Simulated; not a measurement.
# Calculations on CH₅NSi

**1. Relaxation**

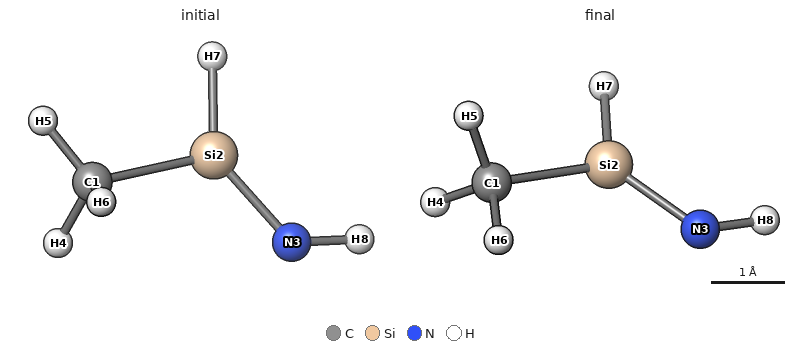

The structure of CH$_{5}$NSi before (left) and after (right) a relaxation, at one scale.

Style: ball-and-stick. Shown at a tilt.

Theory: RKS PBE0-D4/def2-TZVP.

Input file:
```yaml
crystal:
  periodic: [false, false, false]
  atoms:
    - {symbol: C, position_ang: [-0.693490, 0.827840, -0.456030]}
    - {symbol: Si, position_ang: [0.682680, -0.284370, 0.201130]}
    - {symbol: N, position_ang: [0.196750, -1.690970, 0.818210]}
    - {symbol: H, position_ang: [-1.232940, 0.331730, -1.257400]}
    - {symbol: H, position_ang: [-0.319480, 1.775040, -0.839870]}
    - {symbol: H, position_ang: [-1.413300, 1.044580, 0.327450]}
    - {symbol: H, position_ang: [1.970960, 0.389150, 0.001160]}
    - {symbol: H, position_ang: [0.808830, -2.393000, 1.205340]}
basis:
  gaussian: {orbitals: def2-TZVP}
hamiltonian: {xc: pbe0, dispersion: d4}
relax: {f_tol: 0.005, max_steps: 200}
```

**Summarise the run.**

The atom that moves furthest after the best rigid fit is H7 (0.69 Å). By element the largest moves are H 0.69 Å, N 0.35 Å, Si 0.15 Å, C 0.03 Å. Some distances before and after: C1–Si2 1.888 → 1.847 Å, Si2–H7 1.467 → 1.494 Å, Si2–N3 1.611 → 1.594 Å, C1–H4 1.086 → 1.094 Å. Bond angles that change, for instance: N3–Si2–H7 135.9° → 127.6°, C1–Si2–N3 115.3° → 120.2°, Si2–N3–H8 124.9° → 121.1°. Among other motions, groups turn about C1–Si2 by about 60°. The energy falls by 2.44 kcal/mol in 15 accepted moves (18 points after the start). Largest force component: 1.6 eV/Å at the start, 0.0014 eV/Å at the end. The line search rejected the trial steps at points 5, 12, 14 of the run, counted from 0. The run took roughly 70 core-seconds on a shared host.

**2. A change**

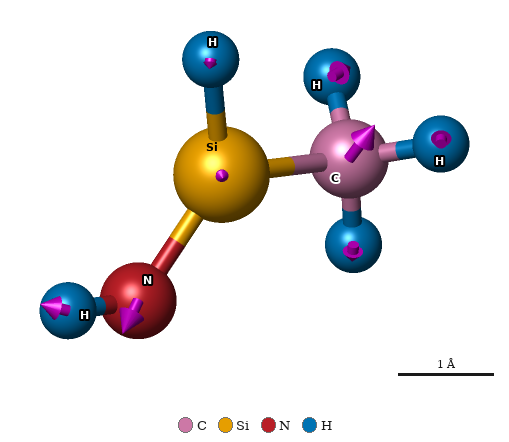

CH5NSi. The purple arrows show how the atoms are displaced, magnified 5 times. Style: ball-and-stick. Shown from a free direction.

Level of theory: RKS wB97M-V/def2-TZVPP.

Q: Describe the change and its computed effect.

A: All atoms are moved at random (σ = 0.06 Å) from the PBE0-D4/def2-TZVP minimum. It costs 51.5 kJ/mol. The largest force is 6.1 eV/Å, on the C atom. The forces point partly back along the displacements (cosine −0.69). At other levels of theory the same distortion costs 42.6 kJ/mol (RKS PBE-D4/def2-TZVPP), 48.4 kJ/mol (RKS r2SCAN-D4/def2-TZVPP), 50.7 kJ/mol (RKS PBE0-D4/def2-TZVPP), 45.3 kJ/mol (RHF-CCSD(T), frozen core/def2-TZVPP). Near-neighbour distances before and after: C–H 1.092 → 1.006 to 1.220 Å, N–Si 1.594 → 1.666 Å, C–Si 1.847 → 1.876 Å, H–Si 1.494 → 1.477 Å. Bond angles that change, for instance: H–C–H 109.3° → 103.3°, Si–C–H 109.8° → 104.7°.

**3. Distortion**

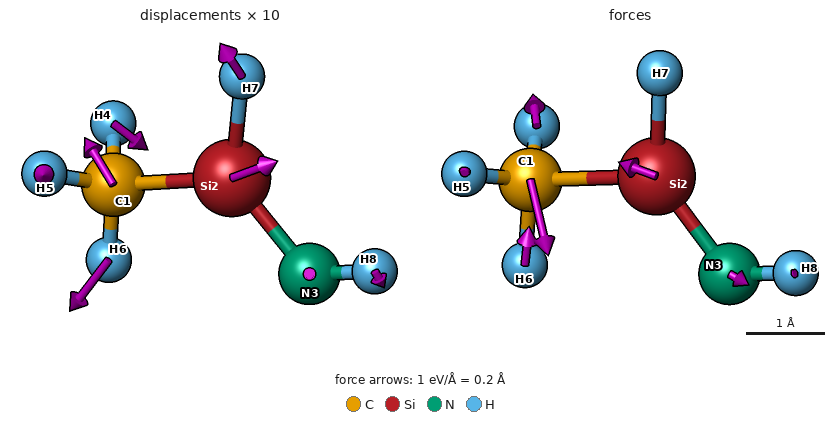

Left: CH$_{5}$NSi, with purple arrows for the displacements applied to it. Right: the displaced structure with the computed forces. Style: ball-and-stick. Shown at a tilt.

Theory: RKS r2SCAN-D4/def2-TZVPP.

Where do the forces point?

All atoms are moved at random (σ = 0.06 Å) from the PBE0-D4/def2-TZVP minimum. Energy change: +48.3 kJ/mol. The largest force is 5.6 eV/Å, on C1. The forces point partly back along the displacements (cosine −0.68). At other levels of theory the same distortion costs 44.2 kJ/mol (RKS PBE-D4/def2-TZVPP), 48.7 kJ/mol (RKS PBE0-D4/def2-TZVPP), 49.4 kJ/mol (RKS wB97M-V/def2-TZVPP), 47.2 kJ/mol (RHF-CCSD(T), frozen core/def2-TZVPP). Near-neighbour distances before and after: C1–Si2 1.847 → 1.972 Å, C1–H6 1.090 → 1.211 Å, C1–H4 1.094 → 1.019 Å, Si2–N3 1.594 → 1.574 Å. Among the angles between lasting bonds that change: H4–C1–H5 107.2° → 118.1°, N3–Si2–H7 127.6° → 134.0°.
